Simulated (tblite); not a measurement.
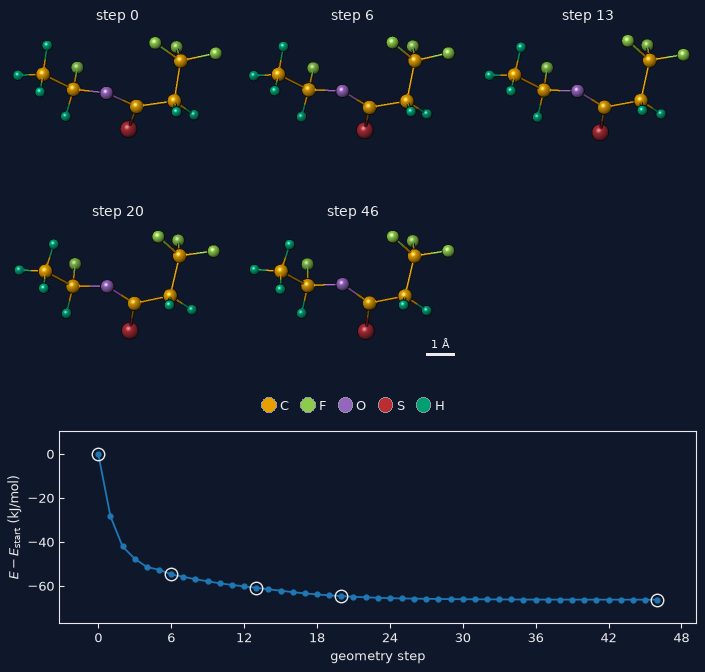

Frames of a relaxation of C5H6F4OS, marked on the history of the run. A ball-and-stick model, seen at a tilt.

Computed with GFN2-xTB geometry optimisation, gas phase (tblite). 

Describe the path.

The largest move after the best rigid fit is that of the O atom, 0.34 Å. By element the largest moves are O 0.34 Å, H 0.32 Å, S 0.24 Å, F 0.21 Å, C 0.17 Å. Near-neighbour distances that change, for instance: C–O 1.400 → 1.335 Å, C–F 1.399 → 1.335 Å, C–F 1.377 → 1.337 Å, C–H 1.126 → 1.090 Å. Among the angles between lasting bonds that change: O–C–C 121.6° → 111.6°, O–C–S 116.7° → 126.1°, F–C–F 111.8° → 106.4°. After 46 geometry steps the energy has fallen by 66.2 kJ/mol. The run took 0.51 s on 2 threads of Intel(R) Xeon(R) Platinum 8488C, on a shared host. From step 0 to 6: O and H atoms move most (0.10 Å), energy −54.7 kJ/mol. From step 6 to 13: an H atom moves most (0.15 Å), energy −6.06 kJ/mol. From step 13 to 20: H atoms move most (0.12 Å), energy −3.80 kJ/mol. From step 20 to 46: the O atom moves most (0.12 Å), energy −1.61 kJ/mol.

| step | E − E(0), kJ/mol |
| --- | --- |
| 0 | 0.00 |
| 1 | -28.33 |
| 2 | -42.03 |
| 3 | -47.62 |
| 4 | -51.39 |
| 5 | -52.61 |
| 6 | -54.75 |
| 7 | -55.81 |
| 8 | -56.94 |
| 9 | -57.86 |
| 10 | -58.78 |
| 12 | -60.17 |
| 14 | -61.48 |
| 16 | -62.80 |
| 18 | -63.84 |
| 19 | -64.26 |
| 21 | -64.90 |
| 23 | -65.36 |
| 25 | -65.67 |
| 27 | -65.83 |
| 29 | -65.97 |
| 31 | -66.05 |
| 33 | -66.11 |
| 35 | -66.17 |
| 37 | -66.19 |
| 38 | -66.20 |
| 40 | -66.21 |
| 42 | -66.22 |
| 44 | -66.22 |
| 46 | -66.22 |
